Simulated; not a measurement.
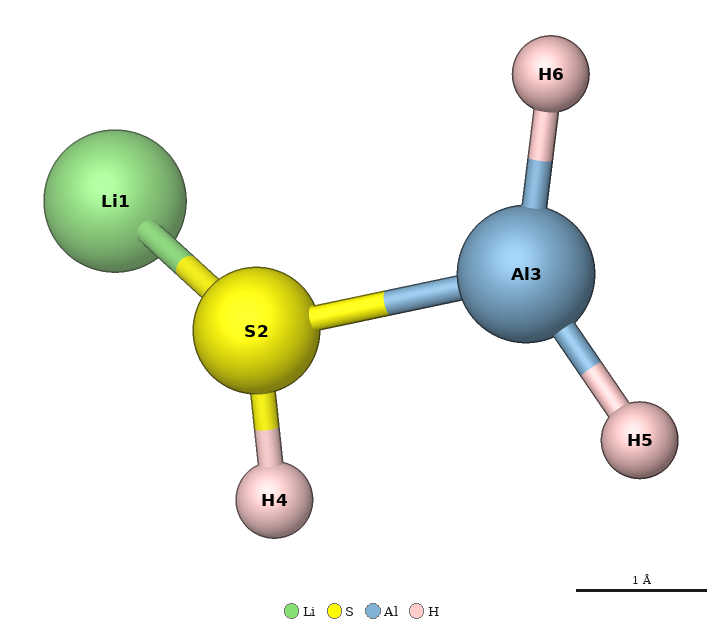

The species has charge +1 and is a spin singlet. The computed structure is the end point of a PBE0-D4/def2-TZVP optimisation. No frequency run is at hand to confirm it as a minimum.

Give these bond angles: Li1–S2–Al3, Li1–S2–H4, Al3–S2–H4, S2–Al3–H5, S2–Al3–H6, H5–Al3–H6.

| angle | degrees |
| --- | --- |
| Li1–S2–Al3 | 128.0 |
| Li1–S2–H4 | 107.2 |
| Al3–S2–H4 | 99.7 |
| S2–Al3–H5 | 113.5 |
| S2–Al3–H6 | 110.4 |
| H5–Al3–H6 | 136.1 |

The PBE0-D4/def2-TZVP relaxation behind this (6 atoms in its input) took 22 s of wall time on 2 threads of Arm Neoverse V2. The host was shared with other jobs. The program was a development build.
